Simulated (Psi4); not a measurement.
# Run report: SiF₅ (charge −1), single-point calculation

SiF₅, charge −1, computed with MP2/cc-pVDZ, RHF (Psi4 1.11).

The geometry comes from this level: PBE0-D4/def2-TZVPD.

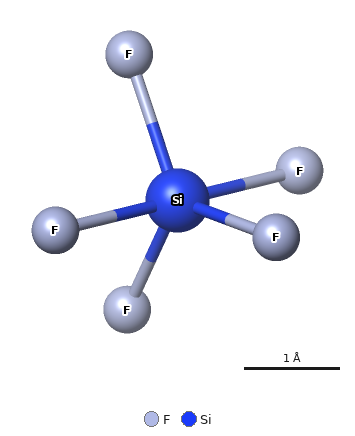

**Figure 1.** The input geometry (ball-and-stick view, seen at a tilt). Bond lengths as drawn: F–Si 1.63 to 1.67 Å.

Input file (run.py)
```python
import psi4

psi4.set_memory(1600000000)
psi4.set_num_threads(1)
psi4.core.set_output_file('psi4.out', False)

molecule = psi4.geometry("""
-1 1
F     -1.35474466    -2.09003709     1.93413469
Si     0.00000000     0.00000000     0.00000000
F     -2.77166131     1.10265519    -0.74908744
F      1.23115657    -2.30244231    -1.62554241
F      1.35398877     2.08965915    -1.93507955
F      1.54107165     1.20016506     2.37538574
units au
symmetry c1
""")

psi4.set_options(dict(basis='cc-pVDZ', reference='rhf', puream=True, scf_type='df', num_frozen_docc=10))

e_tot, wfn = psi4.energy('mp2', return_wfn=True)
print(f'mp2 energy: {e_tot:.10f} Eh')
for k, v in sorted(psi4.core.scalar_variables().items()):
    print(f'{k:45s} {v:18.10f}')
```

Hardware: 1 thread of Intel Xeon @ 2.60GHz (Ice Lake), 24 GiB of memory available, shared host.

Run as:
```bash
python run.py
```

Output
```
=> Loading Basis Set <=

    Name: CC-PVDZ
    Role: ORBITAL
    Keyword: BASIS

         ---------------------------------------------------------
                                   SCF
                              RHF Reference
                        1 Threads,   1525 MiB Core
         ---------------------------------------------------------

  ==> Geometry <==

    Molecular point group: c1
    Full point group: C1

    Geometry (in Bohr), charge = -1, multiplicity = 1:

       Center              X                  Y                   Z               Mass
    ------------   -----------------  -----------------  -----------------  -----------------
         F           -1.354715463049    -2.090037090000     1.934163885406    18.998403162730
         SI           0.000029196951     0.000000000000     0.000029195406    27.976926534650
         F           -2.771632113049     1.102655190000    -0.749058244594    18.998403162730
         F            1.231185766951    -2.302442310000    -1.625513214594    18.998403162730
         F            1.354017966951     2.089659150000    -1.935050354594    18.998403162730
         F            1.541100846951     1.200165060000     2.375414935406    18.998403162730

  Running in c1 symmetry.

  Rotational constants: A =      0.11167  B =      0.09300  C =      0.09297 [cm^-1]
  Rotational constants: A =   3347.67523  B =   2788.00934  C =   2787.25708 [MHz]
  Nuclear repulsion =  371.609766916159685

  Charge       = -1
  Multiplicity = 1
  Electrons    = 60
  Nalpha       = 30
  Nbeta        = 30

  ==> Algorithm <==

  SCF Algorithm Type is DF.
  DIIS enabled.
  MOM disabled.
  Fractional occupation disabled.
  Guess Type is SAD.
  Energy threshold   = 1.00e-08
  Density threshold  = 1.00e-08
  Integral threshold = 1.00e-12

  ==> Primary Basis <==

  Basis Set: CC-PVDZ
    Blend: CC-PVDZ
    Number of shells: 38
    Number of basis functions: 88
    Number of Cartesian functions: 94
    Spherical Harmonics?: true
    Max angular momentum: 2

   => Loading Basis Set <=

    Name: (CC-PVDZ AUX)
    Role: JKFIT
    Keyword: DF_BASIS_SCF

  ==> Integral Setup <==

  DFHelper Memory: AOs need 0.029 GiB; user supplied 1.118 GiB.
  SCF_SUBTYPE=INCORE selected. In-core MEM_DF algorithm will be used.
  Using in-core AOs.

  ==> MemDFJK: Density-Fitted J/K Matrices <==

    J tasked:                   Yes
    K tasked:                   Yes
    wK tasked:                   No
    Memory [MiB]:              1144
    Algorithm:                 Core
    Schwarz Cutoff:           1E-12
    Mask sparsity (%):       0.5940
    Fitting Condition:        1E-10

   => Auxiliary Basis Set <=

  Basis Set: (CC-PVDZ AUX)
    Blend: CC-PVDZ-JKFIT
    Number of shells: 156
    Number of basis functions: 462
    Number of Cartesian functions: 535
    Spherical Harmonics?: true
    Max angular momentum: 3

  Minimum eigenvalue in the overlap matrix is 2.9215458608E-02.
  Reciprocal condition number of the overlap matrix is 9.3197078461E-03.
    Using symmetric orthogonalization.

  ==> Pre-Iterations <==

  SCF Guess: Superposition of Atomic Densities via on-the-fly atomic UHF (no occupation information).

   -------------------------
    Irrep   Nso     Nmo
   -------------------------
     A         88      88
   -------------------------
    Total      88      88
   -------------------------

  ==> Iterations <==

                           Total Energy        Delta E     RMS |[F,P]|

   @DF-RHF iter SAD:  -784.89580013980822   -7.84896e+02   0.00000e+00
   @DF-RHF iter   1:  -786.34471481490755   -1.44891e+00   7.21872e-03 ADIIS/DIIS
   @DF-RHF iter   2:  -786.43721612847207   -9.25013e-02   4.22029e-03 ADIIS/DIIS
   @DF-RHF iter   3:  -786.47731143948931   -4.00953e-02   2.11211e-04 ADIIS/DIIS
   @DF-RHF iter   4:  -786.47754889779674   -2.37458e-04   3.27439e-05 DIIS
   @DF-RHF iter   5:  -786.47755509770991   -6.19991e-06   1.16970e-05 DIIS
   @DF-RHF iter   6:  -786.47755568250886   -5.84799e-07   4.11404e-06 DIIS
   @DF-RHF iter   7:  -786.47755574018186   -5.76730e-08   5.43155e-07 DIIS
   @DF-RHF iter   8:  -786.47755574148221   -1.30035e-09   6.26300e-08 DIIS
   @DF-RHF iter   9:  -786.47755574150847   -2.62617e-11   1.18713e-08 DIIS
   @DF-RHF iter  10:  -786.47755574150915   -6.82121e-13   2.79530e-09 DIIS
  Energy and wave function converged.

  ==> Post-Iterations <==

    Orbital Energies [Eh]
    ---------------------

    Doubly Occupied:

       1A    -68.744908     2A    -26.085664     3A    -26.085610
       4A    -26.085603     5A    -26.045841     6A    -26.045838
       7A     -6.066505     8A     -4.177069     9A     -4.177066
      10A     -4.174943    11A     -1.416642    12A     -1.381726
      13A     -1.381687    14A     -1.345060    15A     -1.327372
      16A     -0.615178    17A     -0.529830    18A     -0.529826
      19A     -0.526695    20A     -0.488602    21A     -0.488592
      22A     -0.459751    23A     -0.459710    24A     -0.430719
      25A     -0.416378    26A     -0.405407    27A     -0.397099
      28A     -0.397097    29A     -0.380163    30A     -0.380118

    Virtual:

      31A      0.447023    32A      0.479492    33A      0.479587
      34A      0.539603    35A      0.702022    36A      0.720504
      37A      0.720604    38A      0.868970    39A      0.917583
      40A      0.917600    41A      1.145567    42A      1.145687
      43A      1.197697    44A      1.616227    45A      1.616322
      46A      1.673848    47A      1.673882    48A      1.689794
      49A      1.693740    50A      1.734368    51A      1.808262
      52A      1.808355    53A      1.808626    54A      1.912663
      55A      1.912847    56A      1.945967    57A      1.946042
      58A      2.086609    59A      2.748187    60A      2.748356
      61A      2.753574    62A      2.783013    63A      2.911925
      64A      4.135849    65A      4.162018    66A      4.162062
      67A      4.175531    68A      4.176067    69A      4.176907
      70A      4.176947    71A      4.178379    72A      4.178409
      73A      4.178666    74A      4.182357    75A      4.182396
      76A      4.210967    77A      4.210973    78A      4.216848
      79A      4.216852    80A      4.335705    81A      4.335828
      82A      4.416114    83A      4.489762    84A      4.489782
      85A      4.504303    86A      4.648904    87A      4.648922
      88A      4.665598

    Final Occupation by Irrep:
              A
    DOCC [    30 ]
    NA   [    30 ]
    NB   [    30 ]

  @DF-RHF Final Energy:  -786.47755574150915

   => Energetics <=

    Nuclear Repulsion Energy =            371.6097669161596855
    One-Electron Energy =               -1853.2812471890069901
    Two-Electron Energy =                 695.1939245313380979
    Total Energy =                       -786.4775557415091498

Computation Completed

Properties will be evaluated at   0.000000,   0.000000,   0.000000 [a0]

Properties computed using the SCF density matrix

 Multipole Moments:

 ------------------------------------------------------------------------------------
     Multipole            Electronic (a.u.)      Nuclear  (a.u.)        Total (a.u.)
 ------------------------------------------------------------------------------------

 L = 1.  Multiply by 2.5417464519 to convert [e a0] to [Debye]
 Dipole X            :          0.0001059            0.0000218            0.0001277
 Dipole Y            :          0.0000447            0.0000000            0.0000447
 Dipole Z            :          0.0001469            0.0000218            0.0001687
 Magnitude           :                                                    0.0002162

 ------------------------------------------------------------------------------------

	total time  =          2 seconds =       0.03 minutes

  //>>>>>>>>>>>>>>>>>>>>>>>>>>>>>>>>>>>//
  //               DFMP2               //
  //<<<<<<<<<<<<<<<<<<<<<<<<<<<<<<<<<<<//

   => Loading Basis Set <=

    Name: (CC-PVDZ AUX)
    Role: RIFIT
    Keyword: DF_BASIS_MP2

	 --------------------------------------------------------
	                          DF-MP2
	      2nd-Order Density-Fitted Moller-Plesset Theory
	              RMP2 Wavefunction,   1 Threads

	 --------------------------------------------------------

   => Auxiliary Basis Set <=

  Basis Set: (CC-PVDZ AUX)
    Blend: CC-PVDZ-RI
    Number of shells: 114
    Number of basis functions: 356
    Number of Cartesian functions: 420
    Spherical Harmonics?: true
    Max angular momentum: 3

	 --------------------------------------------------------
	                 NBF =    88, NAUX =   356
	 --------------------------------------------------------
	   CLASS    FOCC     OCC    AOCC    AVIR     VIR    FVIR
	   PAIRS      10      30      20      58      58       0
	 --------------------------------------------------------

	-----------------------------------------------------------
	 ==================> DF-MP2 Energies <====================
	-----------------------------------------------------------
	 Reference Energy          =    -786.4775557415091498 [Eh]
	 Singles Energy            =      -0.0000000000000000 [Eh]
	 Same-Spin Energy          =      -0.2860434592169380 [Eh]
	 Opposite-Spin Energy      =      -0.7440247873089926 [Eh]
	 Correlation Energy        =      -1.0300682465259305 [Eh]
	 Total Energy              =    -787.5076239880351068 [Eh]
	-----------------------------------------------------------
	 ================> DF-SCS-MP2 Energies <==================
	-----------------------------------------------------------
	 SCS Same-Spin Scale       =       0.3333333333333333 [-]
	 SCS Opposite-Spin Scale   =       1.2000000000000000 [-]
	 SCS Same-Spin Energy      =      -0.0953478197389793 [Eh]
	 SCS Opposite-Spin Energy  =      -0.8928297447707910 [Eh]
	 SCS Correlation Energy    =      -0.9881775645097703 [Eh]
	 SCS Total Energy          =    -787.4657333060189330 [Eh]
	-----------------------------------------------------------

	total time  =          0 seconds =       0.00 minutes
```

Standard output
```
mp2 energy: -787.5076239880 Eh
CURRENT CORRELATION ENERGY                         -1.0300682465
CURRENT ENERGY                                   -787.5076239880
CURRENT REFERENCE ENERGY                         -786.4775557415
CUSTOM SCS-MP2 CORRELATION ENERGY                  -0.9881775645
CUSTOM SCS-MP2 TOTAL ENERGY                      -787.4657333060
DD SOLVATION ENERGY                                 0.0000000000
HF KINETIC ENERGY                                 786.3871133344
HF POTENTIAL ENERGY                             -1572.8646690759
HF TOTAL ENERGY                                  -786.4775557415
HF VIRIAL RATIO                                     2.0001150100
MP2 CORRELATION ENERGY                             -1.0300682465
MP2 DOUBLES ENERGY                                 -1.0300682465
MP2 OPPOSITE-SPIN CORRELATION ENERGY               -0.7440247873
MP2 SAME-SPIN CORRELATION ENERGY                   -0.2860434592
MP2 SINGLES ENERGY                                 -0.0000000000
MP2 TOTAL ENERGY                                 -787.5076239880
NUCLEAR REPULSION ENERGY                          371.6097669162
ONE-ELECTRON ENERGY                             -1853.2812471890
PCM POLARIZATION ENERGY                             0.0000000000
PE ENERGY                                           0.0000000000
SCF ITERATION ENERGY                             -786.4775557415
SCF ITERATIONS                                     10.0000000000
SCF TOTAL ENERGY                                 -786.4775557415
SCS-MP2 CORRELATION ENERGY                         -0.9881775645
SCS-MP2 TOTAL ENERGY                             -787.4657333060
TWO-ELECTRON ENERGY                               695.1939245313
```

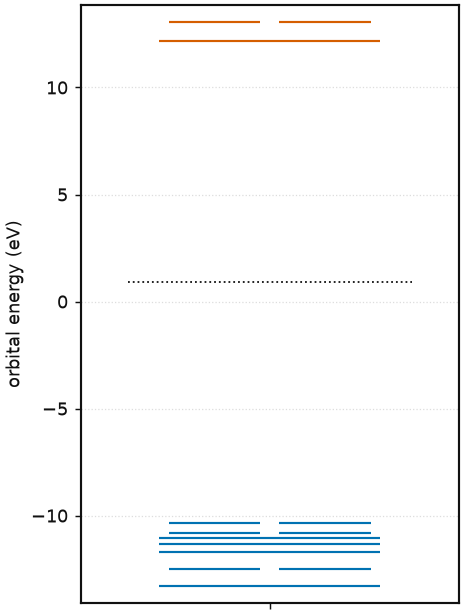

**Figure 2.** Orbital energies near the frontier (SCF reference); the dotted line parts filled from empty levels, and levels within 0.02 eV of each other stand side by side. Highest filled −10.34 eV, lowest empty 12.16 eV, 22.50 eV apart.

Key numbers

```tsv
quantity	value
outcome	converged
total energy	−787.507624 hartree
SCF energy	−786.477556 hartree
MP2 energy	−787.507624 hartree
correlation energy	−1.030068 hartree
basis functions	88
HOMO of the SCF reference	−10.34 eV
LUMO of the SCF reference	12.16 eV
wall time	2.6 s
peak memory	0.29 GiB
```
